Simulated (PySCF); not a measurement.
## Ir²⁺: atomic calculation

System: Ir²⁺, configuration 1s2 2s2 2p6 3s2 3p6 3d10 4s2 4p6 4d10 4f14 5s2 5p6 5d6 6p1, multiplicity 6.
Method: unrestricted B97-3, def2-QZVPPD with ECP60, scalar-relativistic core potential (PySCF).

## Output (extracts)
```
damping factor = 0
level_shift factor = 0
DIIS = <class 'pyscf.scf.diis.CDIIS'>
diis_start_cycle = 1
diis_space = 10
diis_damp = 0
SCF conv_tol = 1e-09
SCF conv_tol_grad = None
number electrons alpha = 10  beta = 5
XC functionals = HYB_GGA_XC_B97_3
    T. W. Keal and D. J. Tozer.,  J. Chem. Phys. 123, 121103 (2005)
cycle= 1 E= -102.922544812263  delta_E= -0.00615  |g|= 0.0177  |ddm|= 0.206
cycle= 2 E= -102.922711282331  delta_E= -0.000166  |g|= 0.00379  |ddm|= 0.0249
cycle= 3 E= -102.922725246889  delta_E= -1.4e-05  |g|= 0.00137  |ddm|= 0.00977
cycle= 4 E= -102.922727288628  delta_E= -2.04e-06  |g|= 0.000377  |ddm|= 0.00298
cycle= 5 E= -102.922727485422  delta_E= -1.97e-07  |g|= 5.37e-05  |ddm|= 0.00118
cycle= 6 E= -102.92272749259  delta_E= -7.17e-09  |g|= 4.13e-06  |ddm|= 0.000248
cycle= 7 E= -102.922727492623  delta_E= -3.31e-11  |g|= 3.03e-07  |ddm|= 1.5e-05
converged SCF energy = -102.922727492623  <S^2> = 8.7509612  2S+1 = 6.0003204
```

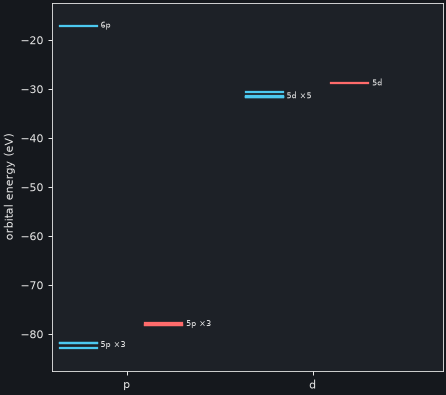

Figure 1. Orbital energies of the mean field, from the top down to −82.9 eV, by angular momentum, α spin at the left of each column and β at the right; ×n counts the orbitals under one label. Empty levels that the record names by l alone aren't drawn. The highest filled orbital is 6p α at −17.1 eV, the lowest empty one d β at −24.5 eV.

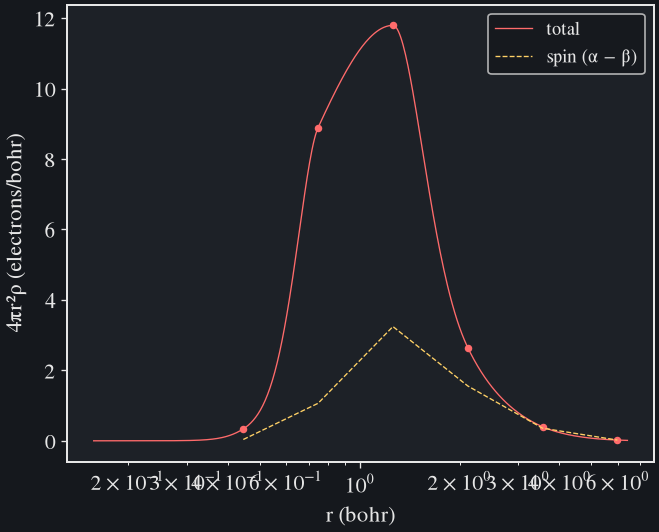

Figure 2. Spherically averaged radial density 4πr²ρ of the mean field (valence electrons alone, under a core potential) and its spin part; markers are the stored points, which are sparse, and the line is a monotone interpolation between them. The largest stored value is 11.8 electrons/bohr at r = 1.3 bohr. Root-mean-square radii of the shells: 5s 1.05, 5p 1.22, 5d 1.69, 6p 3.34 bohr.

## Input file
```python
from pyscf import gto, scf, dft, mp, cc
mol = gto.M(atom="Ir 0 0 0", charge=2, spin=5, symmetry="D2h",
            basis="def2-QZVPPD",
            ecp="def2-QZVPPD")
mf = dft.UKS(mol, xc="HYB_GGA_XC_B97_3")
mf.irrep_nelec = {'Ag': (3, 1), 'B1g': (1, 1), 'B2g': (1, 0), 'B3g': (1, 0), 'B1u': (2, 1), 'B2u': (1, 1), 'B3u': (1, 1)}
mf.kernel()
```

The script is an equivalent of what the driver set up; the driver started from orbitals of its own, so the log can be shorter than this script's would be, and it computed the properties (radii, ⟨L²⟩, response) afterwards. It held the occupations shell by shell, which the script's counts by irreducible representation don't always enforce.

## Results in brief

```tsv
quantity	value
outcome	converged
total energy (valence electrons, under a core potential)	−102.922727 hartree
⟨S²⟩	8.751
⟨L²⟩	8.03
SCF iterations	7
hardware	1 CPU thread, shared host
CPU time	1.2 s (integrals apart)
```

## Remarks

The driver held the occupations shell by shell, and empty s levels lie below the filled 6p. This is not the ground configuration of the species. ⟨L²⟩ departs from that of the intended term, so the determinant mixes terms.
